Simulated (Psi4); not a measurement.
# CdH2 (SMILES [H][Cd][H]): r2SCAN/def2-TZVP (core potential, sweep point 3)

Aim: the vertical electron affinity of CdH2 at r2SCAN/def2-TZVP (core potential, sweep point 3), from 2 runs. The job is set up through a Python script.

The calculation is run with Psi4 1.11.

### Step 1. The structure to begin with

CdH2: 3 atoms, total charge 0, spin state singlet. SMILES: `[H][Cd][H]`. The shape comes from GFN2-xTB, which is rough for such elements, and wasn't checked as a minimum.

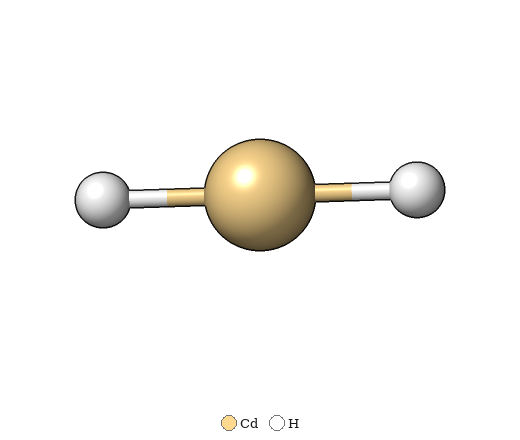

The structure, seen from a chosen angle (cadmium orange, hydrogen white).

### Step 2. A single-point energy at r2SCAN/def2-TZVP (core potential, sweep point 3)

cdh2.py reads:

```python
import psi4

psi4.set_memory(1600000000)
psi4.set_num_threads(1)
psi4.set_output_file('psi4.out', False)

m = psi4.geometry("""
0 1
Cd     0.000260     0.000150     0.000510
H     -0.017450    -0.021530     1.657160
H      0.017190     0.021380    -1.657670
symmetry c1
""")

psi4.set_options({
    'basis': 'def2-TZVP',
    'puream': True,
    'scf_type': 'pk',
    'dft_radial_points': 99,
    'dft_spherical_points': 590,
})

e, wfn = psi4.energy('r2scan', return_wfn=True)
print(f'r2scan energy: {e:.10f} Eh')
for k, v in sorted(psi4.core.scalar_variables().items()):
    print(f'{k:45s} {v:18.10f}')
```

Started as:

```sh
$ python cdh2.py
```

psi4.out:

```text
[...]
    !!!  WARNING: ECP capability is in beta. Please check occupations closely.  !!!
[...]
  Running in c1 symmetry.
[...]
  Nuclear repulsion =   12.928998111972909
[...]
  Multiplicity = 1
[...]
  Nalpha       = 11
  Nbeta        = 11
[...]
    Number of basis functions: 52
[...]
   @RKS iter   1:  -168.95105021163843   -5.93824e-01   4.19015e-03 ADIIS/DIIS
[...]
   @RKS iter   7:  -168.98580644002229   -1.64144e-09   2.14545e-07 DIIS
[...]
    Orbital Energies [Eh]
    ---------------------
    Doubly Occupied:
       1A     -4.118626     2A     -2.631340     3A     -2.631340
       4A     -2.627570     5A     -0.512157     6A     -0.479485
       7A     -0.479485     8A     -0.476722     9A     -0.476722
      10A     -0.306752    11A     -0.256492
[...]
  @RKS Final Energy:  -168.98580644002229
   => Energetics <=
    Nuclear Repulsion Energy =             12.9289981119729092
    One-Electron Energy =                -323.6344998273561941
    Two-Electron Energy =                 157.9119613517979133
    DFT Exchange-Correlation Energy =     -16.1922660764369262
    Empirical Dispersion Energy =           0.0000000000000000
    VV10 Nonlocal Energy =                  0.0000000000000000
    Total Energy =                       -168.9858064400222872
[...]
 Multipole Moments:
 ------------------------------------------------------------------------------------
     Multipole            Electronic (a.u.)      Nuclear  (a.u.)        Total (a.u.)
 ------------------------------------------------------------------------------------
 L = 1.  Multiply by 2.5417464519 to convert [e a0] to [Debye]
 Dipole X            :         -0.0018092            0.0013761           -0.0004331
 Dipole Y            :          0.0036283           -0.0023383            0.0012900
 Dipole Z            :         -0.0000000            0.0000000           -0.0000000
 Magnitude           :                                                    0.0013607
[...]
```

On the terminal:

```text
r2scan energy: -168.9858064400 Eh
CURRENT ENERGY                                   -168.9858064400
CURRENT REFERENCE ENERGY                         -168.9858064400
DD SOLVATION ENERGY                                 0.0000000000
DFT FUNCTIONAL TOTAL ENERGY                      -168.9858064400
DFT TOTAL ENERGY                                 -168.9858064400
DFT VV10 ENERGY                                     0.0000000000
DFT XC ENERGY                                     -16.1922660764
GRID ELECTRONS ALPHA                               10.9999999906
GRID ELECTRONS BETA                                10.9999999906
GRID ELECTRONS TOTAL                               21.9999999812
NUCLEAR REPULSION ENERGY                           12.9289981120
ONE-ELECTRON ENERGY                              -323.6344998274
PCM POLARIZATION ENERGY                             0.0000000000
PE ENERGY                                           0.0000000000
SCF ITERATION ENERGY                             -168.9858064400
SCF ITERATIONS                                      7.0000000000
SCF TOTAL ENERGY                                 -168.9858064400
TWO-ELECTRON ENERGY                               157.9119613518
XC GRID RADIAL POINTS                              99.0000000000
XC GRID SPHERICAL POINTS                          590.0000000000
XC GRID TOTAL POINTS                           166034.0000000000
```

Wall time 6.6 s (1 thread of Intel Xeon Platinum 8488C (Sapphire Rapids), shared host); peak memory 0.79 GiB.

### Step 3. The doublet anion, same level

cdh2.py reads:

```python
import psi4

psi4.set_memory(1600000000)
psi4.set_num_threads(1)
psi4.set_output_file('cdh2.out', False)

geom = psi4.geometry("""
-1 2
Cd     0.000260     0.000150     0.000510
H     -0.017450    -0.021530     1.657160
H      0.017190     0.021380    -1.657670
symmetry c1
""")

psi4.set_options({
    'basis': 'def2-TZVP',
    'reference': 'uks',
    'puream': True,
    'scf_type': 'pk',
    'dft_radial_points': 99,
    'dft_spherical_points': 590,
    'maxiter': 150,
})

energy_value, wavefunction = psi4.energy('r2scan', return_wfn=True)
print('E =', round(energy_value, 9))
for k, v in sorted(psi4.core.scalar_variables().items()):
    print(f'{k:45s} {v:18.10f}')
```

Started as:

```sh
$ python cdh2.py
```

cdh2.out:

```text
[...]
    !!!  WARNING: ECP capability is in beta. Please check occupations closely.  !!!
[...]
  Running in c1 symmetry.
[...]
  Nuclear repulsion =   12.928998111972909
[...]
  Multiplicity = 2
[...]
  Nalpha       = 12
  Nbeta        = 11
[...]
    Number of basis functions: 52
[...]
   @UKS iter   1:  -168.89042517020474   -5.33199e-01   5.39424e-03 DIIS/ADIIS
[...]
   @UKS iter   7:  -168.95971656613165   -7.98249e-08   6.02313e-07 DIIS
[...]
   @S^2 Observed:                7.555608783E-01
[...]
    Orbital Energies [Eh]
    ---------------------
    Alpha Occupied:
       1A     -3.898893     2A     -2.413123     3A     -2.410547
       4A     -2.406646     5A     -0.297973     6A     -0.261204
       7A     -0.257151     8A     -0.256965     9A     -0.255652
      10A     -0.108664    11A     -0.062534    12A      0.102694
    Alpha Virtual:
      13A      0.125908    14A      0.177068    15A      0.251293
      16A      0.264129    17A      0.393761    18A      0.399007
      19A      0.455417    20A      0.549057    21A      0.623582
      22A      0.625406    23A      0.653548    24A      0.657161
      25A      0.678193    26A      1.007109    27A      1.645439
[...]
  @UKS Final Energy:  -168.95971656613165
   => Energetics <=
    Nuclear Repulsion Energy =             12.9289981119729092
    One-Electron Energy =                -328.3410773515384449
    Two-Electron Energy =                 162.7898520052115714
    DFT Exchange-Correlation Energy =     -16.3374893317777143
    Empirical Dispersion Energy =           0.0000000000000000
    VV10 Nonlocal Energy =                  0.0000000000000000
    Total Energy =                       -168.9597165661316467
[...]
 Multipole Moments:
 ------------------------------------------------------------------------------------
     Multipole            Electronic (a.u.)      Nuclear  (a.u.)        Total (a.u.)
 ------------------------------------------------------------------------------------
 L = 1.  Multiply by 2.5417464519 to convert [e a0] to [Debye]
 Dipole X            :         -0.0018657            0.0013761           -0.0004895
 Dipole Y            :          0.0038283           -0.0023383            0.0014900
 Dipole Z            :         -0.0000724            0.0000000           -0.0000724
 Magnitude           :                                                    0.0015700
[...]
```

The script printed:

```text
E = -168.959716566
CURRENT ENERGY                                   -168.9597165661
CURRENT REFERENCE ENERGY                         -168.9597165661
DD SOLVATION ENERGY                                 0.0000000000
DFT FUNCTIONAL TOTAL ENERGY                      -168.9597165661
DFT TOTAL ENERGY                                 -168.9597165661
DFT VV10 ENERGY                                     0.0000000000
DFT XC ENERGY                                     -16.3374893318
GRID ELECTRONS ALPHA                               11.9999999648
GRID ELECTRONS BETA                                10.9999999903
GRID ELECTRONS TOTAL                               22.9999999551
NUCLEAR REPULSION ENERGY                           12.9289981120
ONE-ELECTRON ENERGY                              -328.3410773515
PCM POLARIZATION ENERGY                             0.0000000000
PE ENERGY                                           0.0000000000
SCF ITERATION ENERGY                             -168.9597165661
SCF ITERATIONS                                      7.0000000000
SCF TOTAL ENERGY                                 -168.9597165661
TWO-ELECTRON ENERGY                               162.7898520052
XC GRID RADIAL POINTS                              99.0000000000
XC GRID SPHERICAL POINTS                          590.0000000000
XC GRID TOTAL POINTS                           166034.0000000000
```

Run time: 8.4 s. Hardware: 1 thread of Intel Xeon Platinum 8488C (Sapphire Rapids), shared host; peak memory 0.79 GiB.

### Step 4. Results

Level: r2SCAN/def2-TZVP (core potential, sweep point 3).

```
                                         quantity          value
                       singlet CdH2: total energy  -168.98581 Eh
                      singlet CdH2: dipole moment         0.00 D
                        singlet CdH2: HOMO energy       -6.98 eV
                        singlet CdH2: LUMO energy       -0.96 eV
                      singlet CdH2: HOMO–LUMO gap        6.02 eV
                      doublet anion: total energy  -168.95972 Eh
doublet anion: HOMO energy (highest over α and β)        2.79 eV
 doublet anion: LUMO energy (lowest over α and β)        3.43 eV
                              doublet anion: ⟨S²⟩          0.756
vertical electron affinity (to the doublet anion)      -0.710 eV
```

What this shows: The anion lies 0.71 eV (68.5 kJ/mol) above the neutral: the electron isn't bound at this level, and such a value depends on the basis. Without diffuse functions anions come out too high. The HOMO (doublet anion) lies at positive energy, 2.79 eV, as semi-local functionals often give for anions; only total energies tell whether the electron is bound.
